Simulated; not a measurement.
Molecular dynamics, with input and output: C₂H₈F₂OSi₂ (part 1 of 3)

The run: molecular dynamics of C₂H₈F₂OSi₂. Method and program: RKS PBE/STO-3G.

One setting was made poor on purpose. It belongs to a series of runs on one base structure; here: dynamics from the start. Figures and captions count atoms from 1; the log counts them from 0 in places.

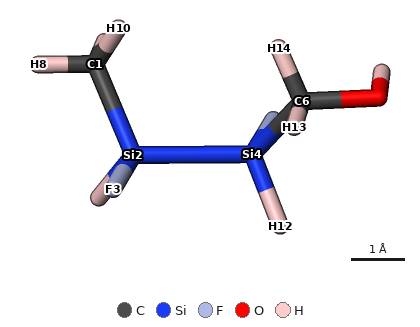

*The input geometry (stick view, seen at a tilt; atoms are numbered from 1 in the order of the input).*

### Input
```yaml
crystal:
  periodic: [false, false, false]
  atoms:
    - { symbol: C, position_ang: [-0.499627, -1.314787, 1.938366] }
    - { symbol: Si, position_ang: [0.592371, -1.520485, 0.40359] }
    - { symbol: F, position_ang: [2.187163, -1.361138, 0.849401] }
    - { symbol: Si, position_ang: [0.016837, -0.015049, -1.248223] }
    - { symbol: F, position_ang: [-1.582382, -0.159629, -1.696764] }
    - { symbol: C, position_ang: [0.285147, 1.817323, -0.701102] }
    - { symbol: O, position_ang: [-0.08497, 2.838281, -1.709758] }
    - { symbol: H, position_ang: [-0.22578, -2.037111, 2.725789] }
    - { symbol: H, position_ang: [-1.558758, -1.488378, 1.682418] }
    - { symbol: H, position_ang: [-0.422119, -0.303209, 2.370709] }
    - { symbol: H, position_ang: [0.400749, -2.893864, -0.083353] }
    - { symbol: H, position_ang: [0.830947, -0.237494, -2.450802] }
    - { symbol: H, position_ang: [1.371221, 1.976288, -0.512087] }
    - { symbol: H, position_ang: [-0.230937, 2.004206, 0.276667] }
    - { symbol: H, position_ang: [-1.101563, 2.644248, -1.81535] }
basis:
  gaussian: { orbitals: STO-3G }
hamiltonian:
  xc: pbe
md:
  timestep: 2.0
  n_steps: 40
  ensemble: nvt_langevin
  temperature: 300.0
  initial_velocities: maxwell_boltzmann
  seed: 340306
  friction: 0.02
scf:
  lower_state_search: "off"
```

Machine: 1 thread of Intel Xeon @ 2.50GHz (Skylake/Cascade Lake), 12 GiB of memory available, shared host.

Launch command:
```bash
dft run input.yaml --threads 1 --pin off --max-ram 2048MiB --backend cpu --events-out ev --progress --plain --runs-dir out
```

### Log
```
Engine: dft, x86_64-unknown-linux-gnu
Functional definition: PBE
  parameter kappa = 0.804
  parameter beta = 0.06672455060314922
  exchange = pbe_x(kappa = kappa, mu = beta*pi^2/3)
  correlation = pbe_c(beta = beta)
these checks for a lower state are left out or cut short: stability, starts, cluster_reference, orbital_swaps, neighbouring_geometries, increment
725 factors; integrals over basis functions are off by at most 1.4e-5 eV
mean field evaluation 1: about -25103.3834 eV, gradient 3.0e1 eV
mean field evaluation 2: about -25096.2905 eV, gradient 5.8e1 eV
mean field evaluation 4: about -25106.6340 eV, gradient 2.7e0 eV
mean field evaluation 8: about -25106.5337 eV, gradient 4.8e-2 eV
mean field evaluation 16: about -25106.5337 eV, gradient 3.4e-6 eV
mean field -25106.53369938 eV, -922.6480956325 hartree, gradient 3.9e-6 eV, S^2 0.000000; 0 other end points of the search recorded, 0 dependent functions left out
the calculation of the forces begins
reference -25106.53372620 eV, -922.6480966182 hartree; 37, 37 occupied and 14, 14 virtual orbitals, 725 factors
md step     0: t =     0.00 fs  T =   280.0 K  F+E_penalty+E_count = -25106.53369938 eV  E_kin = 0.542892 eV  (15 SCF iters)
these checks for a lower state are left out or cut short: stability, starts, cluster_reference, orbital_swaps, neighbouring_geometries, increment
725 factors; integrals over basis functions are off by at most 1.2e-5 eV
mean field -25106.36399148 eV, -922.6418589823 hartree, gradient 2.6e-6 eV, S^2 0.000000; 0 other end points of the search recorded, 0 dependent functions left out
[... from here on the field's lines of each further geometry are left out, up to the last ...]
md step     1: t =     2.00 fs  T =   215.4 K  F+E_penalty+E_count = -25106.36399148 eV  E_kin = 0.417613 eV  (18 SCF iters)
md step     2: t =     4.00 fs  T =   169.8 K  F+E_penalty+E_count = -25106.33084377 eV  E_kin = 0.329278 eV  (18 SCF iters)
md step     3: t =     6.00 fs  T =   110.4 K  F+E_penalty+E_count = -25106.19382870 eV  E_kin = 0.213984 eV  (18 SCF iters)
md step     4: t =     8.00 fs  T =   146.3 K  F+E_penalty+E_count = -25106.21989262 eV  E_kin = 0.283579 eV  (18 SCF iters)
md step     5: t =    10.00 fs  T =   147.8 K  F+E_penalty+E_count = -25106.23204221 eV  E_kin = 0.286614 eV  (18 SCF iters)
md step     6: t =    12.00 fs  T =   123.5 K  F+E_penalty+E_count = -25106.23756016 eV  E_kin = 0.239544 eV  (18 SCF iters)
md step     7: t =    14.00 fs  T =   177.8 K  F+E_penalty+E_count = -25106.24929081 eV  E_kin = 0.344690 eV  (18 SCF iters)
md step     8: t =    16.00 fs  T =   152.5 K  F+E_penalty+E_count = -25106.18066623 eV  E_kin = 0.295731 eV  (18 SCF iters)
md step     9: t =    18.00 fs  T =   201.0 K  F+E_penalty+E_count = -25106.26022526 eV  E_kin = 0.389743 eV  (18 SCF iters)
md step    10: t =    20.00 fs  T =   164.2 K  F+E_penalty+E_count = -25106.16809315 eV  E_kin = 0.318462 eV  (18 SCF iters)
md step    11: t =    22.00 fs  T =   222.8 K  F+E_penalty+E_count = -25106.33419910 eV  E_kin = 0.431989 eV  (18 SCF iters)
md step    12: t =    24.00 fs  T =   191.5 K  F+E_penalty+E_count = -25106.27516370 eV  E_kin = 0.371256 eV  (18 SCF iters)
md step    13: t =    26.00 fs  T =   210.8 K  F+E_penalty+E_count = -25106.31621174 eV  E_kin = 0.408674 eV  (18 SCF iters)
md step    14: t =    28.00 fs  T =   193.0 K  F+E_penalty+E_count = -25106.19280603 eV  E_kin = 0.374205 eV  (18 SCF iters)
md step    15: t =    30.00 fs  T =   184.4 K  F+E_penalty+E_count = -25106.21676384 eV  E_kin = 0.357466 eV  (18 SCF iters)
md step    16: t =    32.00 fs  T =   163.7 K  F+E_penalty+E_count = -25106.19545250 eV  E_kin = 0.317313 eV  (18 SCF iters)
md step    17: t =    34.00 fs  T =   166.6 K  F+E_penalty+E_count = -25106.18433894 eV  E_kin = 0.322960 eV  (18 SCF iters)
md step    18: t =    36.00 fs  T =   217.2 K  F+E_penalty+E_count = -25106.27025639 eV  E_kin = 0.421196 eV  (18 SCF iters)
md step    19: t =    38.00 fs  T =   175.8 K  F+E_penalty+E_count = -25106.16266105 eV  E_kin = 0.340894 eV  (18 SCF iters)
md step    20: t =    40.00 fs  T =   159.9 K  F+E_penalty+E_count = -25106.12686906 eV  E_kin = 0.310058 eV  (18 SCF iters)
md step    21: t =    42.00 fs  T =   170.1 K  F+E_penalty+E_count = -25106.15807025 eV  E_kin = 0.329796 eV  (18 SCF iters)
md step    22: t =    44.00 fs  T =   202.9 K  F+E_penalty+E_count = -25106.22905077 eV  E_kin = 0.393491 eV  (18 SCF iters)
md step    23: t =    46.00 fs  T =   176.8 K  F+E_penalty+E_count = -25106.23789918 eV  E_kin = 0.342733 eV  (18 SCF iters)
md step    24: t =    48.00 fs  T =   190.4 K  F+E_penalty+E_count = -25106.22796932 eV  E_kin = 0.369071 eV  (18 SCF iters)
md step    25: t =    50.00 fs  T =   178.0 K  F+E_penalty+E_count = -25106.14721855 eV  E_kin = 0.345200 eV  (18 SCF iters)
md step    26: t =    52.00 fs  T =   144.3 K  F+E_penalty+E_count = -25106.09579116 eV  E_kin = 0.279813 eV  (18 SCF iters)
md step    27: t =    54.00 fs  T =   161.8 K  F+E_penalty+E_count = -25106.09032585 eV  E_kin = 0.313766 eV  (18 SCF iters)
md step    28: t =    56.00 fs  T =   210.8 K  F+E_penalty+E_count = -25106.21902898 eV  E_kin = 0.408795 eV  (18 SCF iters)
md step    29: t =    58.00 fs  T =   202.3 K  F+E_penalty+E_count = -25106.23541278 eV  E_kin = 0.392323 eV  (18 SCF iters)
md step    30: t =    60.00 fs  T =   205.6 K  F+E_penalty+E_count = -25106.25734911 eV  E_kin = 0.398629 eV  (18 SCF iters)
md step    31: t =    62.00 fs  T =   211.5 K  F+E_penalty+E_count = -25106.26356556 eV  E_kin = 0.410061 eV  (18 SCF iters)
md step    32: t =    64.00 fs  T =   197.7 K  F+E_penalty+E_count = -25106.27584125 eV  E_kin = 0.383341 eV  (18 SCF iters)
md step    33: t =    66.00 fs  T =   199.9 K  F+E_penalty+E_count = -25106.21026718 eV  E_kin = 0.387564 eV  (18 SCF iters)
md step    34: t =    68.00 fs  T =   217.1 K  F+E_penalty+E_count = -25106.29895476 eV  E_kin = 0.420991 eV  (18 SCF iters)
md step    35: t =    70.00 fs  T =   185.4 K  F+E_penalty+E_count = -25106.21767699 eV  E_kin = 0.359465 eV  (18 SCF iters)
md step    36: t =    72.00 fs  T =   212.7 K  F+E_penalty+E_count = -25106.28473507 eV  E_kin = 0.412339 eV  (18 SCF iters)
md step    37: t =    74.00 fs  T =   174.1 K  F+E_penalty+E_count = -25106.18404591 eV  E_kin = 0.337565 eV  (18 SCF iters)
md step    38: t =    76.00 fs  T =   177.3 K  F+E_penalty+E_count = -25106.17620985 eV  E_kin = 0.343715 eV  (18 SCF iters)
the calculation of the forces begins
reference -25106.19770355 eV, -922.6357480135 hartree; 37, 37 occupied and 14, 14 virtual orbitals, 725 factors
md step    39: t =    78.00 fs  T =   197.4 K  F+E_penalty+E_count = -25106.19767635 eV  E_kin = 0.382649 eV  (18 SCF iters)
these checks for a lower state are left out or cut short: stability, starts, cluster_reference, orbital_swaps, neighbouring_geometries, increment
725 factors; integrals over basis functions are off by at most 1.5e-5 eV
mean field -25106.11286903 eV, -922.6326304023 hartree, gradient 2.5e-6 eV, S^2 0.000000; 0 other end points of the search recorded, 0 dependent functions left out
the calculation of the forces begins
reference -25106.11289616 eV, -922.6326313992 hartree; 37, 37 occupied and 14, 14 virtual orbitals, 725 factors
md step    40: t =    80.00 fs  T =   180.6 K  F+E_penalty+E_count = -25106.11286903 eV  E_kin = 0.350221 eV  (18 SCF iters)
```

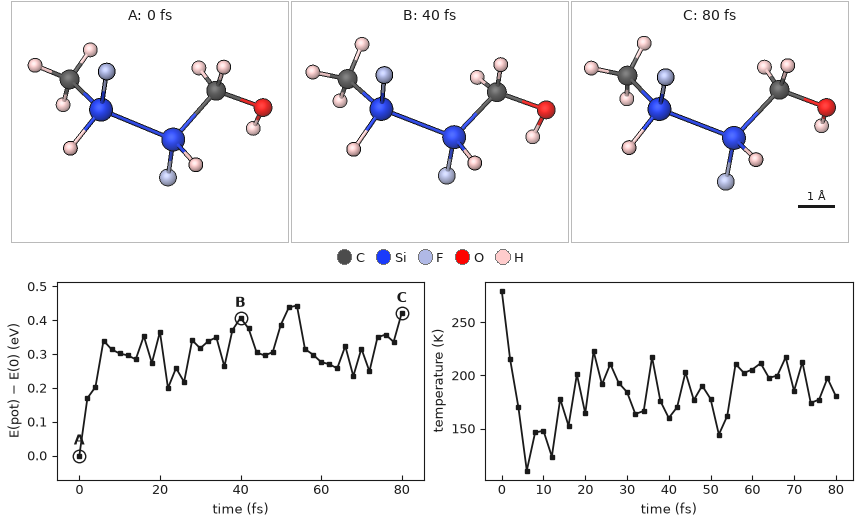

*Frames of the molecular dynamics (ball-and-stick, seen at a tilt) above the curves, on which the letters mark them.*

The trajectory kept here has 41 frames over 80 fs. The temperature starts at 280 K, ranges from 110 to 280 K and averages 188 K over the second half. The potential energy ends 0.421 eV above its first value. After an unweighted best fit of the last frame on the first, the root-mean-square displacement is 0.19 Å, and H10 has moved furthest (0.32 Å).

```
Total energy: -25106.11289616 eV, -922.6326313992 hartree
Atom 0 at    -0.462610    -1.488695     1.987287 Å, force    -1.163438    -1.192301    -2.700465 eV/Å
Atom 1 at     0.591963    -1.624601     0.340381 Å, force    -0.348497     1.200023     0.485576 eV/Å
Atom 2 at     2.247102    -1.584282     0.582289 Å, force    -0.346935     0.068146     0.300824 eV/Å
Atom 3 at    -0.009600     0.041281    -1.221822 Å, force     0.917353     0.076092     0.730889 eV/Å
Atom 4 at    -1.506336    -0.307161    -1.806671 Å, force    -0.746298     0.086084    -0.205003 eV/Å
Atom 5 at     0.125339     1.942174    -0.581373 Å, force     1.224396    -0.631044     0.629204 eV/Å
Atom 6 at    -0.119029     2.950841    -1.599867 Å, force    -0.413663     0.534654    -0.465890 eV/Å
Atom 7 at    -0.265939    -2.362607     2.601206 Å, force    -0.084755    -0.585466     0.436699 eV/Å
Atom 8 at    -1.589346    -1.448092     1.735310 Å, force     1.794666    -0.078421     0.411471 eV/Å
Atom 9 at    -0.196102    -0.632258     2.545888 Å, force     0.358605     1.726565     1.042420 eV/Å
Atom 10 at     0.337837    -2.935495    -0.204155 Å, force    -0.278900    -0.568401    -0.277981 eV/Å
Atom 11 at     0.908488    -0.106344    -2.381738 Å, force    -0.146360     0.245647     0.287788 eV/Å
Atom 12 at     1.258590     2.110071    -0.409907 Å, force    -1.374234    -0.451810     0.425369 eV/Å
Atom 13 at    -0.456170     2.152850     0.402632 Å, force     0.779434    -0.405941    -1.035994 eV/Å
Atom 14 at    -1.149613     2.921809    -1.693319 Å, force    -0.171373    -0.023825    -0.064906 eV/Å
Dipole moment:    -0.221098    -0.050209     0.166667 e Å
Checks for a lower state left out: stability, starts, cluster_reference, orbital_swaps, neighbouring_geometries, increment
```

### Trajectory as extended XYZ (Å, eV, eV/Å), 41 frames, from step=0 to step=40
```
15
Properties=species:S:1:pos:R:3:forces:R:3 step=0 time_fs=0.0 energy=-25106.53370 temperature=280.0
C    -0.4996   -1.3148    1.9384   -0.0016  -0.0008  -0.0002
Si    0.5924   -1.5205    0.4036   -0.0012  -0.0061  -0.0023
F     2.1872   -1.3611    0.8494    0.0006  -0.0001   0.0004
Si    0.0168   -0.0150   -1.2482    0.0074  -0.0028   0.0055
F    -1.5824   -0.1596   -1.6968   -0.0005   0.0008  -0.0020
C     0.2851    1.8173   -0.7011   -0.0036  -0.0055   0.0028
O    -0.0850    2.8383   -1.7098   -0.0011   0.0032  -0.0044
H    -0.2258   -2.0371    2.7258    0.0013   0.0001  -0.0012
H    -1.5588   -1.4884    1.6824    0.0002   0.0014   0.0010
H    -0.4221   -0.3032    2.3707    0.0008   0.0001   0.0002
H     0.4007   -2.8939   -0.0834   -0.0008   0.0013   0.0019
H     0.8309   -0.2375   -2.4508   -0.0023   0.0040   0.0011
H     1.3712    1.9763   -0.5121   -0.0034   0.0025  -0.0032
H    -0.2309    2.0042    0.2767    0.0004   0.0003   0.0000
H    -1.1016    2.6442   -1.8154    0.0037   0.0015   0.0002
15
Properties=species:S:1:pos:R:3:forces:R:3 step=1 time_fs=2.0 energy=-25106.36399 temperature=215.4
C    -0.4942   -1.3239    1.9433    0.5546   1.8783   0.0011
Si    0.5902   -1.5224    0.4007    0.0674  -0.0543  -0.0904
F     2.1935   -1.3688    0.8540   -0.3086  -0.1000  -0.1077
Si    0.0232   -0.0068   -1.2446    0.0283  -0.4830  -0.8045
F    -1.5915   -0.1567   -1.7026    0.5442   0.0746   0.1464
C     0.2795    1.8033   -0.6907   -0.9551   1.0068  -0.8356
O    -0.0894    2.8413   -1.7192    2.0818   0.0262   0.4204
H    -0.1975   -2.0588    2.6795    0.2085  -0.4071   0.8025
H    -1.5383   -1.4946    1.7169   -0.8307  -0.2235  -0.3038
H    -0.4400   -0.2768    2.3976    0.1422  -1.3630  -0.4632
H     0.3586   -2.8943   -0.1131    0.1370   0.2519   0.1579
H     0.8639   -0.2456   -2.4770   -0.4985   0.1950   0.7034
H     1.3220    2.0271   -0.4606    0.9734  -0.1089  -0.0515
H    -0.2454    2.0303    0.2558   -0.4578  -0.1715   0.4500
H    -1.0730    2.6829   -1.8529   -1.6867  -0.5215  -0.0252
15
Properties=species:S:1:pos:R:3:forces:R:3 step=2 time_fs=4.0 energy=-25106.33084 temperature=169.8
C    -0.4885   -1.3268    1.9476    0.1406   0.3575  -0.1242
Si    0.5879   -1.5259    0.3973    0.1724   0.1990  -0.0749
F     2.1995   -1.3734    0.8593   -0.5976  -0.1942  -0.2177
Si    0.0297    0.0000   -1.2442   -0.4638  -0.8093  -0.6770
F    -1.5998   -0.1532   -1.7066    0.9663   0.1265   0.2458
C     0.2705    1.7919   -0.6851   -1.1137   1.9722  -0.3786
O    -0.0902    2.8407   -1.7260    0.6459  -0.2526   0.1594
H    -0.1519   -2.0978    2.6562   -0.1125   0.1992   0.4611
H    -1.5476   -1.5139    1.7330   -0.2178  -0.2108  -0.1950
H    -0.4546   -0.3091    2.4039    0.3242  -0.5718  -0.0595
H     0.3205   -2.8861   -0.1292    0.2270   0.2219   0.1947
H     0.8710   -0.2482   -2.4608   -0.4025   0.2250   0.5143
H     1.2966    2.0678   -0.4093    0.8525  -0.3193  -0.2783
H    -0.2734    2.0603    0.2535   -0.4158  -0.5197   0.1014
H    -1.1080    2.6980   -1.8922   -0.0051  -0.4234   0.3285
15
Properties=species:S:1:pos:R:3:forces:R:3 step=3 time_fs=6.0 energy=-25106.19383 temperature=110.4
C    -0.4862   -1.3269    1.9528   -0.1262  -2.6136  -0.6758
Si    0.5845   -1.5291    0.3925    0.3556   0.5247   0.1439
F     2.2061   -1.3777    0.8644   -0.9128  -0.2727  -0.3391
Si    0.0356    0.0059   -1.2457   -1.3116  -0.9382  -0.0271
F    -1.6082   -0.1511   -1.7084    1.2991   0.1638   0.3247
C     0.2614    1.7886   -0.6857   -0.6919   2.7214   0.5339
O    -0.0894    2.8397   -1.7321   -0.6028  -0.4011  -0.1364
H    -0.1197   -2.1274    2.6539   -0.4568   0.8297  -0.1015
H    -1.5589   -1.5432    1.7436    0.4340  -0.0196  -0.0447
H    -0.4513   -0.3706    2.4126    0.3590   1.5061   0.8297
H     0.2888   -2.8749   -0.1368    0.2671   0.0747   0.1600
H     0.8535   -0.2464   -2.4273    0.0938   0.1246  -0.2108
H     1.2985    2.0916   -0.3749   -0.0121  -0.5928  -0.5644
H    -0.3116    2.0784    0.2570   -0.0337  -0.8155  -0.4910
H    -1.1393    2.6971   -1.9223    1.3392  -0.2915   0.5988
15
Properties=species:S:1:pos:R:3:forces:R:3 step=4 time_fs=8.0 energy=-25106.21989 temperature=146.3
C    -0.4883   -1.3352    1.9574    0.1662  -1.7049  -0.4426
Si    0.5805   -1.5323    0.3865    0.6359   0.7968   0.4542
F     2.2132   -1.3840    0.8677   -1.2273  -0.3227  -0.4557
Si    0.0414    0.0114   -1.2478   -1.9432  -0.8873   0.3790
F    -1.6145   -0.1520   -1.7106    1.5552   0.2007   0.4018
C     0.2531    1.7975   -0.6864   -0.1275   2.6222   0.5070
O    -0.0888    2.8411   -1.7404   -0.1314  -0.4106   0.0233
H    -0.1141   -2.1269    2.6517   -0.3549   0.5175   0.0111
H    -1.5535   -1.5700    1.7477    0.2865   0.1210   0.0040
H    -0.4364   -0.3751    2.4531    0.1628   0.7404   0.2910
H     0.2695   -2.8665   -0.1413    0.2629  -0.0924   0.0918
H     0.8341   -0.2414   -2.4167    0.4524   0.0351  -0.6833
H     1.3018    2.0972   -0.3528   -0.5738  -0.6490  -0.6668
H    -0.3487    2.0719    0.2375    0.0205  -0.7101  -0.3559
H    -1.1200    2.6757   -1.9316    0.8158  -0.2565   0.4411
15
Properties=species:S:1:pos:R:3:forces:R:3 step=5 time_fs=10.0 energy=-25106.23204 temperature=147.8
C    -0.4918   -1.3501    1.9626    0.8133   0.9927   0.0053
Si    0.5762   -1.5353    0.3813    0.9423   0.9750   0.7643
F     2.2191   -1.3914    0.8701   -1.4944  -0.3457  -0.5568
Si    0.0455    0.0139   -1.2502   -1.8244  -0.7849  -0.0681
F    -1.6176   -0.1533   -1.7123    1.7064   0.2172   0.4392
C     0.2467    1.8147   -0.6879   -0.0654   1.7817  -0.1952
O    -0.0879    2.8424   -1.7506    2.1611  -0.0704   0.6266
H    -0.1222   -2.1136    2.6475    0.0181  -0.3457   0.5763
H    -1.5362   -1.5888    1.7449   -0.4171   0.1190  -0.0230
H    -0.4178   -0.3513    2.5050   -0.1399  -1.0825  -0.8489
H     0.2596   -2.8611   -0.1439    0.2360  -0.2479   0.0150
H     0.8417   -0.2355   -2.4420    0.1861   0.0918  -0.2589
H     1.2879    2.0850   -0.3470   -0.3340  -0.3967  -0.4532
H    -0.3822    2.0476    0.2072   -0.1414  -0.3708   0.1278
H    -1.0584    2.6451   -1.9272   -1.6468  -0.5328  -0.1505
15
Properties=species:S:1:pos:R:3:forces:R:3 step=6 time_fs=12.0 energy=-25106.23756 temperature=123.5
C    -0.4929   -1.3584    1.9677    1.1123   0.9891   0.3867
Si    0.5727   -1.5360    0.3772    1.1647   0.8956   0.9935
F     2.2235   -1.3988    0.8715   -1.6830  -0.3390  -0.6343
Si    0.0461    0.0131   -1.2535   -1.3453  -0.5562  -0.7459
F    -1.6180   -0.1525   -1.7110    1.7185   0.1994   0.4147
C     0.2410    1.8345   -0.6929   -0.7200   0.6467  -0.5099
O    -0.0825    2.8426   -1.7585    1.9382   0.0313   0.6304
H    -0.1249   -2.1230    2.6687   -0.0919  -0.1510   0.2020
H    -1.5354   -1.6007    1.7401   -0.4178   0.2130   0.0694
H    -0.3986   -0.3574    2.5260   -0.3270  -1.3098  -1.0875
H     0.2549   -2.8626   -0.1438    0.2286  -0.2519  -0.0121
H     0.8659   -0.2165   -2.4792   -0.2889   0.1380   0.4273
H     1.2651    2.0678   -0.3628    0.4669  -0.0281   0.0188
H    -0.4171    2.0199    0.1897   -0.0120  -0.0917   0.2055
H    -1.0436    2.6060   -1.9260   -1.7432  -0.3853  -0.3587
```

Timing: the PBE/STO-3G dynamics run behind this (15 atoms in its input) took 3.8 min of wall time on one thread of Intel Xeon Platinum 8259CL (Skylake/Cascade Lake). The machine was shared with other jobs. The program was a development build.
